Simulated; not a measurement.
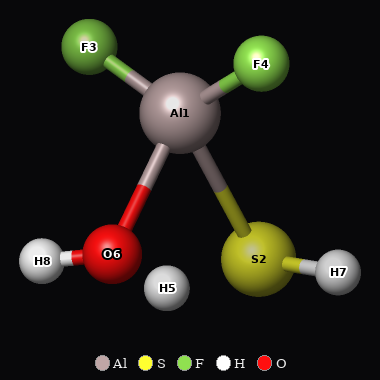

The system is the reacting system AlF2H3OS (fragments AlF₂H₃OS where the first distance is long, AlF₂HO + H₂S where the second is long); the picture shows the reference structure. The first coordinate is: distance S2–H5 (bond that forms); the second: distance Al1–S2 (bond that breaks). Relaxed at each point: all other coordinates. The scan uses a 9 × 9 grid. Points are written as (first, second). All energies are given in kJ/mol relative to the lowest grid point. Energies and slopes of some neighbouring points disagree (a jump in structure or state, or too coarse a mesh). The reference is spin-restricted, so regions where a bond is pulled apart into radicals lie too high. Level of theory: RKS B3LYP-D4/def2-SVP.

Its coordinates:

```xyz
8

Al   -0.7969   -0.3955   -0.6055
S     1.7401    0.3137   -0.7378
F    -1.0382   -2.0317   -0.6524
F    -1.8324    0.7040   -1.2751
H     0.8713    0.3110    0.8309
O    -0.2385    0.1397    1.4322
H     1.4182    1.6083   -0.9795
H    -0.1236   -0.6496    1.9872
```

Range: distance S2–H5 (bond that forms) from 1.224 to 3.024 Å; distance Al1–S2 (bond that breaks) from 2.034 to 3.534 Å.

What will the energy surface look like?

The lowest grid point is at (3.024 Å, 2.145 Å). It lies on the edge of the grid, but the force there points inwards, so the minimum lies inside the range. Some other grid points that lie below all their computed neighbours, which need not make them true minima: (1.358 Å, 2.474 Å) (30 kJ/mol higher). The highest grid point, (3.024 Å, 3.534 Å), lies 257 kJ/mol above the lowest.

| second ↓, first → | 1.224 | 1.358 | 1.542 | 1.752 | 1.981 | 2.224 | 2.480 | 2.747 | 3.024 |
| --- | --- | --- | --- | --- | --- | --- | --- | --- | --- |
| 3.534 | 96 | 69 | 102 | 162 | 197 | 215 | 230 | 245 | 257 |
| 3.303 | 87 | 60 | 93 | 148 | 169 | 180 | 192 | 204 | 214 |
| 3.081 | 77 | 51 | 83 | 127 | 136 | 143 | 151 | 160 | 169 |
| 2.868 | 68 | 41 | 73 | 100 | 100 | 102 | 107 | 113 | 120 |
| 2.665 | 59 | 33 | 61 | 72 | 64 | 61 | 63 | 66 | 71 |
| 2.474 | 57 | 30 | 54 | 49 | 34 | 27 | 25 | 26 | 29 |
| 2.299 | 69 | 41 | 58 | 40 | 19 | 7 | 2 | 1 | 2 |
| 2.145 | 102 | 75 | 83 | 53 | 27 | 12 | 4 | 1 | 0 |
| 2.034 | 149 | 122 | 123 | 86 | 56 | 38 | 28 | 23 | 21 |

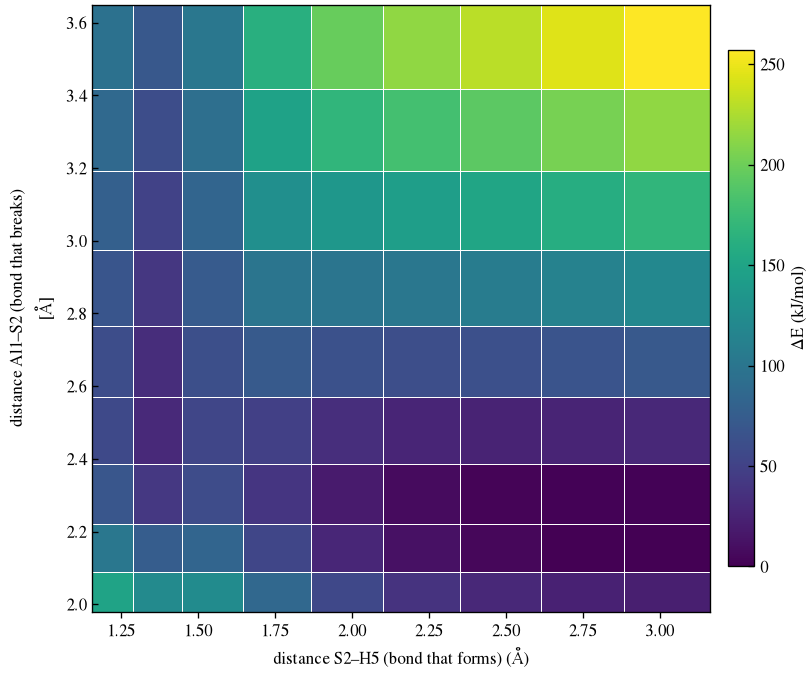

The picture shows one coloured cell a grid point.

Each point was launched as `dft run input.yaml --threads 1 --pin off --max-ram 2560MiB --backend cpu --events-out ev --progress --plain --runs-dir out`. Time for the 81 points that were run: 39 min on 1 thread of Arm Neoverse V1, with other jobs on the host.
